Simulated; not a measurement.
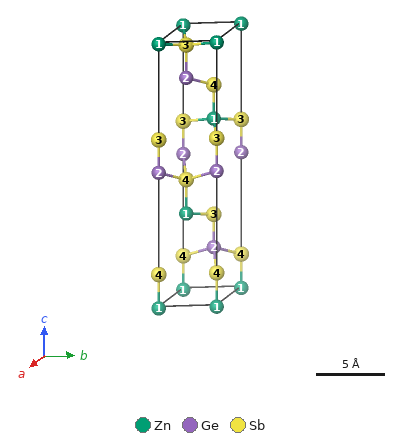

Figure 1. The structure (ball-and-stick view of the cell 3 times as large as that of the calculation, set on its symmetry axes, seen at an oblique angle; atoms are numbered from 1 in the order of the input). An atom can appear more than once, as a periodic image. Near neighbours in the periodic cell (some may lie outside the picture): Zn has 4 Sb at 2.58 to 2.71 Å; Ge has 4 Sb at 2.62 to 2.73 Å; Sb has 1 Ge at 2.62 Å and 3 Zn at 2.58 Å; Sb has 3 Ge at 2.73 Å and 1 Zn at 2.71 Å.

Single-point calculation of ZnGeSb₂

- system: ZnGeSb₂ (R3m, 4 atoms in the cell)
- method: DFT, HSE06, plane waves, PAW (unnamed code)

The structure was built on a prototype by a generator; it need not be a known phase. The run did not end well. The geometry comes from this level: r2SCAN. It belongs to a series of runs on one base structure; here: hamiltonian.pseudopotentials = paw dft. Figures and captions count atoms from 1; the log counts them from 0 in places.

## Input
```yaml
crystal:
  lattice:
    - [2.1699285086, 1.2528088085, 7.0326785579]
    - [-2.1699285086, 1.2528088085, 7.0326785579]
    - [0.0, -2.5056176173, 7.0326785578]
  atoms:
    - { symbol: Zn, position: [1.0073966029, 0.0073966029, 0.0073966029] }
    - { symbol: Ge, position: [0.4938870788, 0.4938870788, 0.4938870788] }
    - { symbol: Sb, position: [0.3695462422, 0.3695462422, 0.3695462422] }
    - { symbol: Sb, position: [0.8791700762, 0.8791700762, 0.8791700762] }
kpoints:
  mp_grid: { grid: [4, 4, 4] }
hamiltonian:
  xc: hse06
  pseudopotentials: { kind: paw, source: dft }
scf:
  occupations: { method: fermi_dirac, width: 0.02 }
  n_extra_bands: 5
output:
  forces: true
  stress: true
  eigenvalues: true
```

Launch command:
```bash
dft run input.yaml --threads 4 --pin off --max-ram 3686MiB --backend cpu --events-out ev --progress --plain --runs-dir out
```

## Log
```
Warning: output.stress: scf.convergence.dr2_threshold = 1e-7 eV (the SCF's general default) is looser than the 4e-10 eV advised for a printed stress (1e-10 eV for each atom of the cell: 4). What an SCF threshold leaves in a stress goes as its square root, and in the free energy as the threshold itself, and one threshold admits the most on a small cell: of the crystals measured, under no hybrid functional and no lock of the moments, on runs that ended without the residual-converged pass, on stresses that held no estimate of that error, the worst erred by over 100 MPa in a component at 1e-7 eV an atom and by under 5 at 1e-10. Set scf.convergence.dr2_threshold to 4e-10 eV or tighter. The threshold is an SCF's pass mark: one that does not reach it within its budget of iterations ends unconverged, or closes short of it on a stop that the run arms, and scf.convergence.dr2_threshold's page says what that costs each kind of run
Warning: output.stress: scf.exx.energy_threshold = 1e-6 eV is looser than the 4e-8 eV advised for a stress under a hybrid functional (1e-8 eV for each atom of the cell: 4). Every SCF of the exchange loop can meet its threshold on dr2 while the loop round them stops early: no threshold on dr2 bounds what that leaves in the stress. Set scf.exx.energy_threshold to 4e-8 eV or tighter. The threshold is the loop's pass mark: a loop that does not reach it within its budget of cycles ends unconverged, and scf.exx.energy_threshold's page has the law
basis.fft_grid_basis auto: the FFT boxes are laid along the combinations [[1, 0, -1], [0, 1, -1], [0, 0, 1]] of the cell's own vectors, 4.340, 4.340 and 7.466 Å long. The dense box has 45×45×72 points. Along the cell's own vectors, as sized, it would have 72×72×72, 2.56 times as many. Of the 6 symmetry operations that the crystal satisfies within crystal.symmetry.tolerance (time reversal apart; of a slab, those that keep its plane) the dense box along the cell's own vectors carries 6, and the one as laid loses 4 of those. basis.fft_grid_basis: typed keeps the cell's own vectors: state it where this run's energies or levels are differenced outside the engine with another run's, or held beside a run that keeps those vectors.
scf.n_extra_bands = 5 over 38 filled bands (N_el = 76.0): the run solves 43 bands
Engine: dft, aarch64-unknown-linux-gnu
Pseudopotentials: kind: paw
Pseudopotential: Zn, paw, valence charge 20, recommended cutoff 660 eV (normal), Zn.paw
Pseudopotential: Ge, paw, valence charge 14, recommended cutoff 820 eV (normal), Ge.paw
Pseudopotential: Sb, paw, valence charge 21, recommended cutoff 460 eV (normal), Sb.paw
Functional definition: HSE06
  parameter a = 0.25
  parameter omega = 0.11/bohr
  exchange = pbe_x - a*pbe_x_sr(omega) + a*exact_x_sr(omega)
  correlation = pbe_c
Crystal: 4 atoms, lattice volume = 114.710 Å³
Basis set: ecut = 820 eV, 6171 PW (Γ), FFT grids on a1−a3, a2−a3, a3, exchange–correlation on 90×90×144 points (8 copies of the dense FFT grid, shifted against one another)
Bands: 43, of which v1, the nominal top of the filled ones, is band 38 counted from 1 (37 counted from 0)
Symmetry: 6 space group operations
Space group: R3m (ITA 160), of the structure as read, at distance tolerance 4.9e-5 Å
k-points: 13 of 64 (time reversal used)
Non-local potential: Zn, projectors of the file, l = 0: 3, l = 1: 3, l = 2: 3, l = 3: 1
Non-local potential: Ge, projectors of the file, l = 0: 2, l = 1: 2, l = 2: 2, l = 3: 2
Non-local potential: Sb, projectors of the file, l = 0: 2, l = 1: 4, l = 2: 3, l = 3: 2
PAW form: soft (Blöchl's): semilocal exchange-correlation on the pseudo side does not see the compensation charge
PAW frozen core: Zn, regenerated for the run's functional, and the local potential with it (the file was generated under x = pbe(κ = 0.804, μ = 0.2195149727645171), c = pbe(β = 0.06672455060314922))
PAW frozen core: Ge, regenerated for the run's functional, and the local potential with it (the file was generated under x = pbe(κ = 0.804, μ = 0.2195149727645171), c = pbe(β = 0.06672455060314922))
PAW frozen core: Sb, regenerated for the run's functional, and the local potential with it (the file was generated under x = pbe(κ = 0.804, μ = 0.2195149727645171), c = pbe(β = 0.06672455060314922))
PAW one-centre angular grid: Zn, 590 points (default); XC on 96 Gauss nodes
PAW one-centre angular grid: Ge, 590 points (default); XC on 64 Gauss nodes
PAW one-centre angular grid: Sb, 590 points (default); XC on 64 Gauss nodes
Initial density: superposition of atomic densities (chi_scale 0.1, normalization cell, long waves kept (reshape's long-wave potential 0.16 eV rms))
Initial wavefunctions: pseudopotential atomic-orbital guess
Functional: x = pbe(κ = 0.804, μ = 0.2195149727645171), c = pbe(β = 0.06672455060314922), warm-up for x = pbe(κ = 0.804, μ = 0.2195149727645171) + 0.25 (exact − pbe) at short range (hse, ω = 0.20786987370883472 Å⁻¹), c = pbe(β = 0.06672455060314922); HSE06 as pw.x's `hse` composes it (authors' and Libxc's form: `xc: wpbeh`)
SCF iter   1: F=—  HF=-30299.843713 eV  |F-HF|=—  |Δ(HF+E_count)|=         —  Δρ=4.37e-2  dr2=3.41e0  ethr=1.00e-1  ⟨swp⟩=5.3  Hψ=1399  notcnv=0
preconditioner: auto → none  [insulator: Δε(μ)=0.072 eV  Ē_g=9.712 eV  σ=0.020 eV  W_gap=0.58  n_scr=28 (ndim 8)  ℏωp=17.7 eV  f_vac=0.089  D(μ)=1.27/eV (n_scr^D=2)]
SCF iter   2: F=—  HF=-30300.095232 eV  |F-HF|=—  |Δ(HF+E_count)|=   2.52e-1  Δρ=4.61e-2  dr2=4.72e0  ethr=4.49e-3  ⟨swp⟩=6.0  Hψ=1702  notcnv=0
iter 3 solved again at ethr=4.07e-4 eV; its pass at ethr=4.49e-3 eV (dr2=3.10e-1 eV) is discarded
SCF iter   3: F=—  HF=-30299.271733 eV  |F-HF|=—  |Δ(HF+E_count)|=   8.23e-1  Δρ=1.12e-2  dr2=3.12e-1  ethr=4.07e-4  ⟨swp⟩=2.9  Hψ=2546  notcnv=0  defer=4
SCF iter   4: F=—  HF=-30299.226323 eV  |F-HF|=—  |Δ(HF+E_count)|=   4.54e-2  Δρ=7.94e-3  dr2=4.76e-2  ethr=4.07e-4  ⟨swp⟩=4.9  Hψ=1304  notcnv=0  defer=6
SCF iter   5: F=—  HF=-30299.212472 eV  |F-HF|=—  |Δ(HF+E_count)|=   1.39e-2  Δρ=1.16e-3  dr2=1.70e-3  ethr=6.27e-5  ⟨swp⟩=4.3  Hψ=1447  notcnv=0  defer=1
SCF iter   6: F=—  HF=-30299.212438 eV  |F-HF|=—  |Δ(HF+E_count)|=   3.48e-5  Δρ=4.64e-4  dr2=3.52e-4  ethr=2.23e-6  ⟨swp⟩=3.9  Hψ=1488  notcnv=0  defer=3
SCF iter   7: F=—  HF=-30299.212536 eV  |F-HF|=—  |Δ(HF+E_count)|=   9.88e-5  Δρ=1.99e-4  dr2=1.38e-4  ethr=4.64e-7  ⟨swp⟩=4.2  Hψ=1216  notcnv=0  defer=1
SCF iter   8: F=—  HF=-30299.212521 eV  |F-HF|=—  |Δ(HF+E_count)|=   1.56e-5  Δρ=8.09e-5  dr2=1.18e-5  ethr=1.81e-7  ⟨swp⟩=4.0  Hψ=1183  notcnv=0
SCF iter   9: F=—  HF=-30299.212523 eV  |F-HF|=—  |Δ(HF+E_count)|=   2.02e-6  Δρ=3.74e-5  dr2=8.30e-7  ethr=1.55e-8  ⟨swp⟩=4.0  Hψ=1368  notcnv=0
SCF iter  10: F=—  HF=-30299.212523 eV  |F-HF|=—  |Δ(HF+E_count)|=   6.69e-7  Δρ=1.01e-5  dr2=9.46e-8  ethr=1.09e-9  ⟨swp⟩=4.0  Hψ=1464  notcnv=0
SCF iter  11: F=—  HF=-30299.212523 eV  |F-HF|=—  |Δ(HF+E_count)|=   1.28e-8  Δρ=2.73e-6  dr2=5.94e-9  ethr=1.24e-10  ⟨swp⟩=3.4  Hψ=1271  notcnv=0
SCF iter  12: F=—  HF=-30299.212523 eV  |F-HF|=—  |Δ(HF+E_count)|=   9.69e-9  Δρ=9.31e-7  dr2=9.02e-10  ethr=7.82e-12  ⟨swp⟩=4.1  Hψ=1521  notcnv=0
SCF iter  13: F=-30299.212523 eV  HF=-30299.212523 eV  |F-HF|=9.09e-11  |Δ(HF+E_count)|=  8.55e-10  Δρ=2.60e-7  dr2=1.96e-10  ethr=2.73e-12 (applied; sched 1.19e-12)  ⟨swp⟩=3.5  Hψ=1313  notcnv=0
SCF 1 converged in 13 iterations: F = -30299.212523 eV  dr2 = 1.96e-10
```

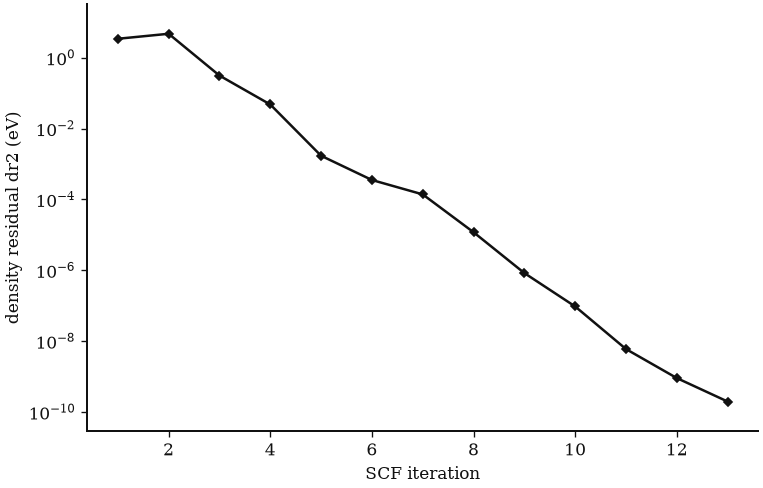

Figure 2. Convergence of the self-consistent field: density residual dr2 against the SCF iteration. The run ended after 13 iterations.

```
  greatest PAW one-centre occupation: 1.000 electrons in one spin orbital (limit 2), on the Sb atom at site 2 (counted from 0), in its partial waves of l = 1
```

## Outcome

```tsv
quantity	value
outcome	stopped at the time limit
space group (tolerance 0.01 Å)	R3m (160)
hardware	4 threads of Arm Neoverse V1, 24 GiB of memory available, shared host
wall time	38 s (CPU time 2.3 min)
peak memory	1.6 GiB
```

## What went wrong

Settings chosen away from the usual ones: hamiltonian.pseudopotentials = paw dft. The run was cut off by its time limit, so the output is incomplete. Warnings of the run: the exchange loop's threshold is looser than advised for the stress; the SCF threshold is looser than advised for the printed stress.
